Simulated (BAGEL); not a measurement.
**HBS (hydrogen boron sulfide): CASPT2(10,9)/6-31G(d) (density fitting with cc-pvqz-jkfit, spherical functions)**

Aim: the energy change on altering one bond length of HBS (hydrogen boron sulfide) at CASPT2(10,9)/6-31G* (density fitting with cc-pvqz-jkfit, spherical functions), from 2 runs. 

The results are computed with BAGEL 1.2.2.

3 further runs of the same task are left out: 3 set aside as unsound or not needed.

### Step 1. The system as given

HBS has 3 atoms, charge 0, and is taken as a singlet. As SMILES, `B=S`. Geometry: relaxed at PBE0-D4/def2-TZVP.

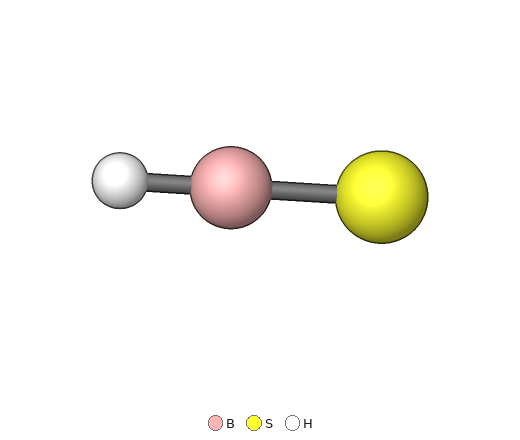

The structure, seen from a chosen angle (boron pink, sulfur yellow, hydrogen white).

### Step 2. A single-point energy at CASPT2(10,9)/6-31G(d) (density fitting with cc-pvqz-jkfit, spherical functions)

Contents of caspt2.json:

```json
{ "bagel": [

{
  "title": "molecule",
  "basis": "6-31gs.json",
  "df_basis": "cc-pvqz-jkfit",
  "angstrom": true,
  "geometry": [
    { "atom": "B", "xyz": [      -0.038660,      -0.014560,       0.134750 ] },
    { "atom": "S", "xyz": [       0.399170,       0.147640,      -1.393290 ] },
    { "atom": "H", "xyz": [      -0.360510,      -0.133080,       1.258530 ] }
  ]
},

{
  "title": "hf",
  "charge": 0
},

{
  "title": "casscf",
  "nstate": 1,
  "nact": 9,
  "nclosed": 6,
  "charge": 0,
  "maxiter": 200,
  "natocc": true
},

{
  "title": "print",
  "file": "orbitals.molden",
  "orbitals": true
},

{
  "title": "smith",
  "method": "caspt2",
  "ms": true,
  "xms": true,
  "sssr": true,
  "shift": 0.0,
  "ncore": 6
}

]}
```

The basis set 6-31G* is read from a file made from the Basis Set Exchange's data (not shown).

Command:

```console
BAGEL_NUM_THREADS=1 BAGEL caspt2.json > caspt2.out
```

What it wrote:

```text
* using 1 threads per process

  ===============================================================
  ===============================================================

  *** Geometry ***

  { "atom" : "B", "xyz" : [     -0.073057,     -0.027514,      0.254641 ] },
  { "atom" : "S", "xyz" : [      0.754322,      0.278999,     -2.632937 ] },
  { "atom" : "H", "xyz" : [     -0.681265,     -0.251485,      2.378277 ] },

  Number of auxiliary basis functions:      305

  Since a DF basis is specified, we compute 2- and 3-index integrals:
    o Being stored without compression. Storage requirement is 0.003 GB

  Number of basis functions:       34
  Number of electrons      :       22

    * METHOD: MOLECULE                             0.05

  *** RHF ***

  === Nuclear Repulsion ===
    31.8010848270

      * DIIS with orbital gradients will be used.

[... 6 lines left out ...]
    * SCF iteration converged.
[... 1 line left out ...]
    * Permanent dipole moment:
[... 22 lines left out ...]
    * Second-order optimization converged. *
[... 11 lines left out ...]
     * ci vector, state   0, <S^2> = 0.0000
[... 7 lines left out ...]
    * METHOD: CASSCF                               2.96

    * METHOD: PRINT                                0.00

  === SMITH program ===

    * freezing 6 orbitals

    * Approximate memory requirement for SMITH calulation per MPI process:
      o Storage requirement for T-amplitude, lambda, and residual is 0.00 GB
      o Storage requirement for MO integrals is 0.00 GB
    * Calculating and saving rdm4f

    * Zeroth order energy : state  0       -5.7038663562

    * CASPT2 iteration is performed using redundant basis

      ---- iteration ----

        0    -0.11446160     0.00798597      0.10
        1    -0.11534519     0.00086180      0.10
        2    -0.11535901     0.00011972      0.10
        3    -0.11535921     0.00001468      0.10
        4    -0.11535921     0.00000164      0.10
        5    -0.11535921     0.00000028      0.10

      -------------------

    * CASPT2 energy : state  0     -422.9970937496
        reference weight              0.9564991187

    * METHOD: SMITH                                3.93

  ===============================================================
```

Wall time 7.2 s (1 thread of Arm Neoverse V2, shared host); peak memory 1.3 GiB.

### Step 3. The distorted shape at the same level

Contents of caspt2.json:

```json
{ "bagel": [

{
  "title": "molecule",
  "basis": "6-31gs.json",
  "df_basis": "cc-pvqz-jkfit",
  "angstrom": true,
  "geometry": [
    { "atom": "B", "xyz": [    0.009618,    0.003218,   -0.033820 ] },
    { "atom": "S", "xyz": [    0.447448,    0.165418,   -1.561860 ] },
    { "atom": "H", "xyz": [   -0.360510,   -0.133080,    1.258530 ] }
  ]
},
{ "title": "hf" },
{ "title": "casscf", "nstate": 1, "nact": 9, "nclosed": 6, "maxiter": 200, "natocc": true },
{ "title": "print", "file": "orbitals.molden", "orbitals": true },
{ "title": "smith", "method": "caspt2", "ms": true, "xms": true, "sssr": true, "shift": 0.0, "ncore": 6 }

]}
```

The basis set 6-31G* is read from a file made from the Basis Set Exchange's data (not shown).

Command:

```console
BAGEL_NUM_THREADS=1 BAGEL caspt2.json > caspt2.out
```

What it wrote:

```text
* using 1 threads per process

  ===============================================================
  ===============================================================

  *** Geometry ***

  { "atom" : "B", "xyz" : [      0.018175,      0.006081,     -0.063911 ] },
  { "atom" : "S", "xyz" : [      0.845554,      0.312595,     -2.951488 ] },
  { "atom" : "H", "xyz" : [     -0.681265,     -0.251485,      2.378277 ] },

  Number of auxiliary basis functions:      305

  Since a DF basis is specified, we compute 2- and 3-index integrals:
    o Being stored without compression. Storage requirement is 0.003 GB

  Number of basis functions:       34
  Number of electrons      :       22

    * METHOD: MOLECULE                             0.05

  *** RHF ***

  === Nuclear Repulsion ===
    31.3248548101

      * DIIS with orbital gradients will be used.

[... 6 lines left out ...]
    * SCF iteration converged.
[... 1 line left out ...]
    * Permanent dipole moment:
[... 22 lines left out ...]
    * Second-order optimization converged. *
[... 11 lines left out ...]
     * ci vector, state   0, <S^2> = -0.0000
[... 7 lines left out ...]
    * METHOD: CASSCF                               2.92

    * METHOD: PRINT                                0.00

  === SMITH program ===

    * freezing 6 orbitals

    * Approximate memory requirement for SMITH calulation per MPI process:
      o Storage requirement for T-amplitude, lambda, and residual is 0.00 GB
      o Storage requirement for MO integrals is 0.00 GB
    * Calculating and saving rdm4f

    * Zeroth order energy : state  0       -5.6162368207

    * CASPT2 iteration is performed using redundant basis

      ---- iteration ----

        0    -0.11289087     0.00752576      0.10
        1    -0.11368614     0.00069979      0.10
        2    -0.11369598     0.00008072      0.10
        3    -0.11369608     0.00000903      0.10
        4    -0.11369608     0.00000088      0.10

      -------------------

    * CASPT2 energy : state  0     -422.9865525646
        reference weight              0.9566989664

    * METHOD: SMITH                                3.82

  ===============================================================
```

Wall time 7.2 s (1 thread of Arm Neoverse V2, shared host); peak memory 1.3 GiB.

### Step 4. Outcome

Level: CASPT2(10,9)/6-31G* (density fitting with cc-pvqz-jkfit, spherical functions), 6 core orbitals frozen.

| quantity | value |
| --- | --- |
| first shape: total energy | -422.99709 Eh |
| distorted shape: total energy | -422.98655 Eh |
| energy change with the B1–H3 bond stretched from 1.175 to 1.351 Å | 0.287 eV |

In words: With the B1–H3 bond stretched from 1.175 to 1.351 Å the energy rises by 0.29 eV (27.7 kJ/mol). The first shape isn't relaxed at this level, so the change isn't measured from a minimum.
